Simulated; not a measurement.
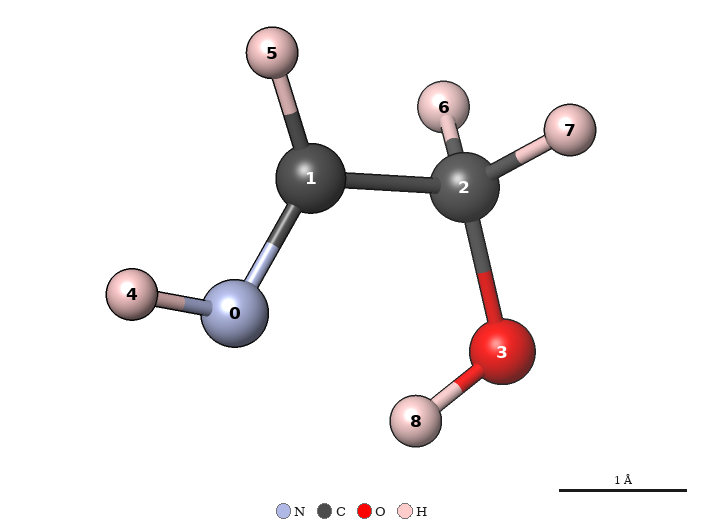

Starting geometry of the run. Atoms are numbered from 0, in the order of the input.

Input:

```yaml
crystal:
  periodic: [false, false, false]
  atoms:
    - {symbol: N, position_ang: [-0.887561, 0.489140, -1.032377]}
    - {symbol: C, position_ang: [-0.477128, 0.507918, 0.161303]}
    - {symbol: C, position_ang: [0.636762, -0.407064, 0.551089]}
    - {symbol: O, position_ang: [1.077355, -1.182458, -0.514638]}
    - {symbol: H, position_ang: [-1.645684, 1.144684, -1.200435]}
    - {symbol: H, position_ang: [-0.883030, 1.155746, 0.946656]}
    - {symbol: H, position_ang: [1.456627, 0.204879, 0.959134]}
    - {symbol: H, position_ang: [0.286154, -1.040409, 1.381210]}
    - {symbol: H, position_ang: [0.525105, -0.918936, -1.269142]}
basis:
  gaussian: {orbitals: def2-SVP}
hamiltonian: {xc: {name: r2SCAN}, dispersion: d4}
md: {timestep: 1 fs, n_steps: 30, ensemble: nvt_nose_hoover, temperature: 1000, initial_velocities: maxwell_boltzmann, seed: 281}
```

Command:

```sh
dft run in.yaml --threads 2 --pin off --events-out ev --progress --plain --max-ram 4352MiB
```

What the program printed (its end):

```
mean field -5683.60966981 eV, -208.8688028764 hartree, gradient 2.4e-5 eV, S^2 0.000000; 1 other end points of the search recorded, 0 dependent functions left out
the calculation of the forces begins
reference -5683.60967800 eV, -208.8688031775 hartree; 16, 16 occupied and 65, 65 virtual orbitals, 921 factors
md step    30: t =    30.00 fs  T =   412.4 K  F+E_penalty+E_count = -5683.64056749 eV  E_kin = 0.373185 eV  conserved = -5683.28531793 eV  (29 SCF iters, 3 dispersion substeps)
Total energy: -5683.64057568 eV, -208.8699386464 hartree
Atom 0 at    -1.097063     0.524016    -1.007725 Å, force     0.349929     0.717886     0.466297 eV/Å
Atom 1 at    -0.397059     0.571006     0.067945 Å, force    -0.118586     1.361514     0.848584 eV/Å
Atom 2 at     0.603823    -0.517908     0.576203 Å, force    -2.016468     1.561800    -1.533950 eV/Å
Atom 3 at     1.219664    -1.192786    -0.485169 Å, force     0.079331    -0.571959     0.240197 eV/Å
Atom 4 at    -1.691874     1.407999    -1.081493 Å, force     0.830562    -1.401593     0.134253 eV/Å
Atom 5 at    -0.515777     1.468016     0.796300 Å, force     0.218372    -1.121512    -0.601290 eV/Å
Atom 6 at     1.348531    -0.014065     1.231603 Å, force    -0.120560    -0.298986    -0.197546 eV/Å
Atom 7 at    -0.149362    -1.061615     1.247880 Å, force     1.099543    -0.462830    -0.512585 eV/Å
Atom 8 at     0.838542    -1.006015    -1.373983 Å, force    -0.322123     0.215681     1.156040 eV/Å
Dipole moment:    -0.171458     0.406950     0.212956 e Å
```

Self-consistency was reached.

Run time: the run behind this (9 atoms in its input) took 60 s (wall time) on 2 threads of Arm Neoverse V1. The host was shared, so the time is rough. The program was a development build.
